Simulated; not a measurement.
**C$_{3}$H$_{4}$N$_{2}$SSe: density, localisation and related maps**

The calculation's input:

```
crystal:
  periodic: [false, false, false]
  atoms:
    - {symbol: C, position_ang: [-0.622926, -2.610078, -0.853747]}
    - {symbol: C, position_ang: [1.232493, -1.091244, 0.773807]}
    - {symbol: C, position_ang: [0.880318, 1.061424, 0.725786]}
    - {symbol: N, position_ang: [0.443129, -0.086291, 0.259908]}
    - {symbol: N, position_ang: [2.235281, -0.796946, 1.593369]}
    - {symbol: S, position_ang: [2.248773, 0.872450, 1.780996]}
    - {symbol: Se, position_ang: [0.909411, -2.915781, 0.327345]}
    - {symbol: H, position_ang: [-0.936963, -3.611049, -1.205311]}
    - {symbol: H, position_ang: [-1.442372, -2.124520, -0.295114]}
    - {symbol: H, position_ang: [-0.323683, -1.979055, -1.709106]}
    - {symbol: H, position_ang: [0.434565, 2.037362, 0.479045]}
basis:
  gaussian: {orbitals: def2-SVPD}
hamiltonian: {xc: pbe0}
output: {forces: true, orbitals: {seedname: orbitals}}
```

Run with:

```sh
dft run input.yaml --threads 4 --pin off --max-ram 7830MiB --events-out events.jsonl --progress --plain --runs-dir runs
```

Geometry: PBE-D3(BJ)/def2-SVP.

Level of theory: isolated molecule in a Gaussian basis; Kohn-Sham density functional theory, functional PBE0.

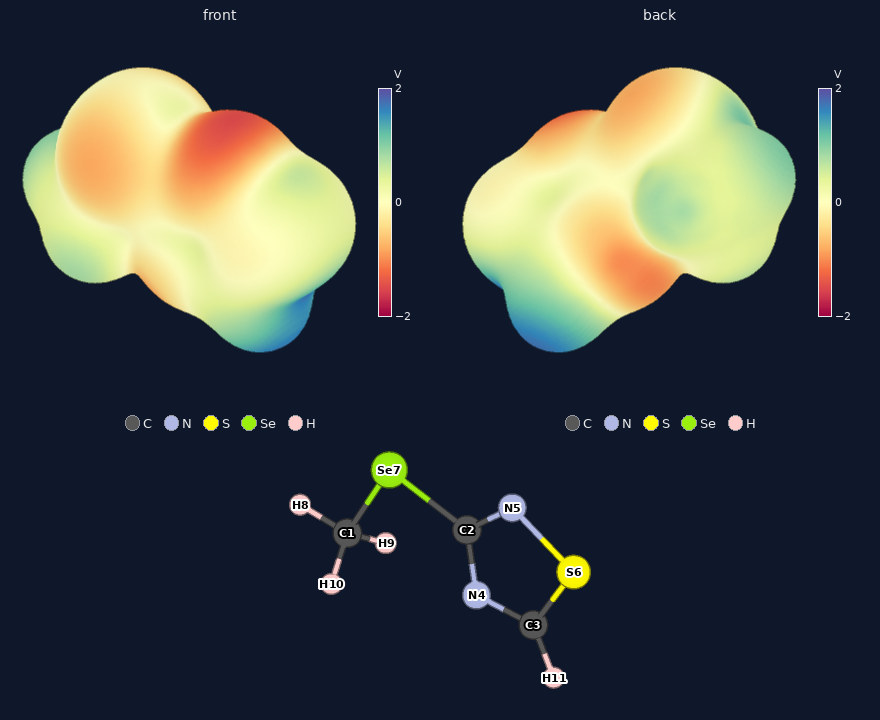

Figure 1. The molecular electrostatic potential painted on the density surface at 0.002 e/bohr³, seen from the front and from behind; the colour scale runs from red (negative) to blue (positive). The bare structure is drawn below in the same view.

**Where is the surface potential most negative and most positive?**

The most negative region (about −1.4 V) lies over N5, the most positive (about +1.7 V) over C3, S6 and H11. N5 is a likely acceptor of a hydrogen bond.

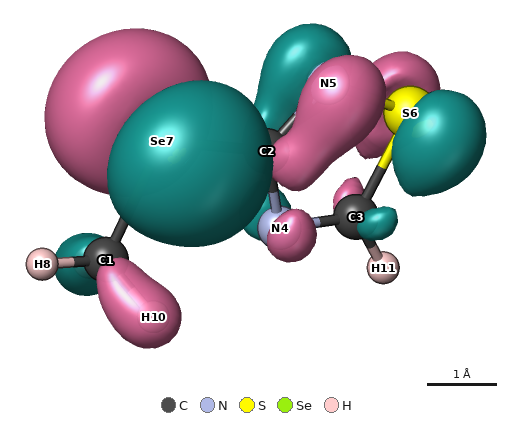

Figure 2. The HOMO at ±0.1 Å⁻³ᐟ² (teal and pink are the two phases), seen at a tilt.

**Where does this orbital lie, and at what energy?**

By Hirshfeld shares it lies mainly on Se7 (about 65 %), S6 (about 10 %) and N5 (about 10 %). Its energy is −6.44 eV.

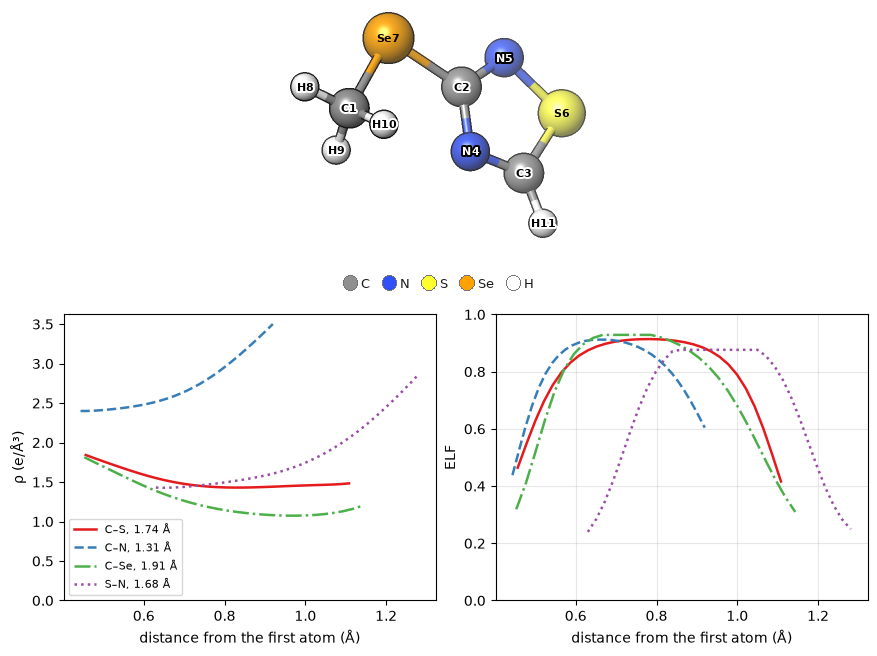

Figure 3. Electron density and electron localisation function along straight lines between neighbouring atoms. The curves leave out the atomic cores. The structure is drawn too.

**What can be read from the curves?**

C–S (1.74 Å): the density is about 1.4 e/Å³ at the midpoint; the ELF peaks at about 0.90 between the atoms (a shared electron pair).
C–N (1.31 Å): ρ is about 2.6 e/Å³ halfway; the ELF peaks at about 0.90 between the atoms: a covalent bond.
C–Se (1.91 Å): the density is about 1.1 e/Å³ at the midpoint; the ELF peaks at about 0.95 between the atoms: a shared electron pair.
S–N (1.68 Å): the density is about 1.5 e/Å³ at the midpoint; the ELF peaks at about 0.90 between the atoms, as expected for a covalent bond.

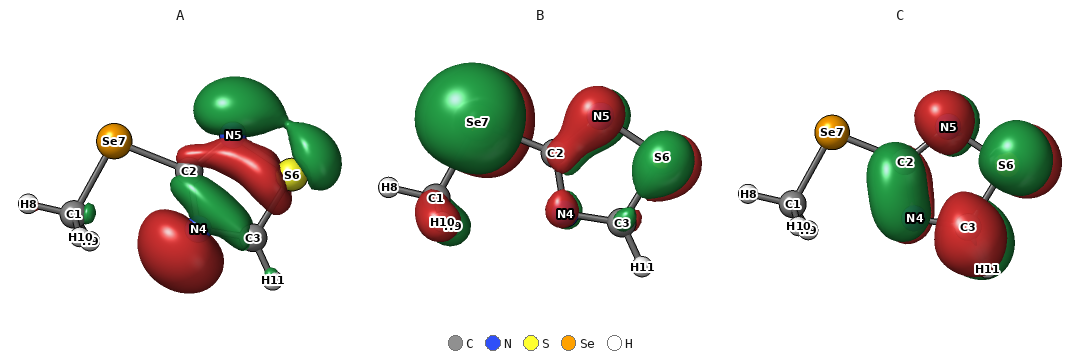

Figure 4. Three frontier orbitals at ±0.1 Å⁻³ᐟ² (green and red are the two phases), in no order.

**Which picture is the HOMO−1, the HOMO and the LUMO?**

A is the HOMO−1 (−8.55 eV). By Hirshfeld shares it lies mainly on N4 (about 45 %), N5 (about 25 %), S6 (about 10 %) and C2 (about 5 %). B is the HOMO (−6.44 eV). By Hirshfeld shares it lies mainly on Se7 (about 65 %), S6 (about 10 %) and N5 (about 10 %). C is the LUMO (−1.64 eV). It lies mainly on C3 (about 30 %), S6 (about 25 %), N5 (about 15 %), N4 (about 10 %) and C2 (about 10 %).

**What is the HOMO–LUMO gap?**

4.80 eV between the orbital energies.

Run time: the run behind this (11 atoms in its input) took 6.9 s of wall time on 4 threads of Arm Neoverse V1. The host was shared with other jobs. The program was a development build.
